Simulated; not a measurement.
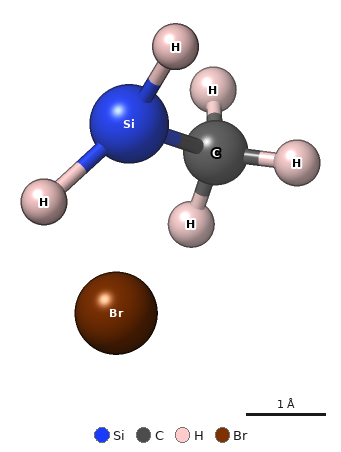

This is the input geometry for a constrained relaxation of CH5BrSi. A ball-and-stick model, seen from a free direction.

The reaction that was planned forms Si1–H3, Si1–Br4 and breaks H3–Br4 (atoms numbered from 1 in input order).

These are results of an electronic-structure code, RKS PBE0-D4/def2-SVP, not measurements.

Input file:
```yaml
crystal:
  periodic: [false, false, false]
  atoms:
    - {symbol: Si, position_ang: [-0.756000, 0.157200, -0.471200]}
    - {symbol: C, position_ang: [0.940600, 0.619700, 0.215900]}
    - {symbol: H, position_ang: [-1.015400, -1.190900, -1.203900]}
    - {symbol: Br, position_ang: [-1.220700, -2.609900, 0.196500]}
    - {symbol: H, position_ang: [-1.832000, 0.889400, 0.183900]}
    - {symbol: H, position_ang: [1.686100, -0.115500, -0.075100]}
    - {symbol: H, position_ang: [1.271300, 1.589300, -0.150200]}
    - {symbol: H, position_ang: [0.926200, 0.660500, 1.304300]}
basis:
  gaussian: {orbitals: def2-SVP}
hamiltonian: {xc: pbe0, dispersion: d4}
relax: {f_tol: 0.08, max_steps: 120, escape_saddle: false, constraints: [{distance: [0, 2]}, {distance: [0, 3]}, {distance: [2, 3]}]}
```

Q: What does the optimiser find from here?

A: The optimiser took 3 steps. H8 moves most after the best rigid fit: 0.039 Å. By element the largest moves are H 0.039 Å, Br 0.037 Å, Si 0.033 Å, C 0.015 Å. Some distances before and after: Si1–H5 1.457 → 1.493 Å, Si1–C2 1.888 → 1.862 Å, C2–H6 1.087 → 1.099 Å. Bond angles that change, for instance: H3–Si1–H5 121.6° → 119.5°.

The structure at the end:

```xyz
8

Si   -0.7269    0.1686   -0.4825
C     0.9430    0.6051    0.2166
H    -1.0078   -1.1849   -1.1971
Br   -1.2032   -2.5876    0.2210
H    -1.8513    0.8996    0.1744
H     1.6901   -0.1327   -0.1092
H     1.2480    1.6037   -0.1396
H     0.9082    0.6279    1.3167
```

The PBE0-D4/def2-SVP run behind this (8 atoms in its input) took 4.5 s (wall time) on 4 threads (processor not recorded). The program was a development build.
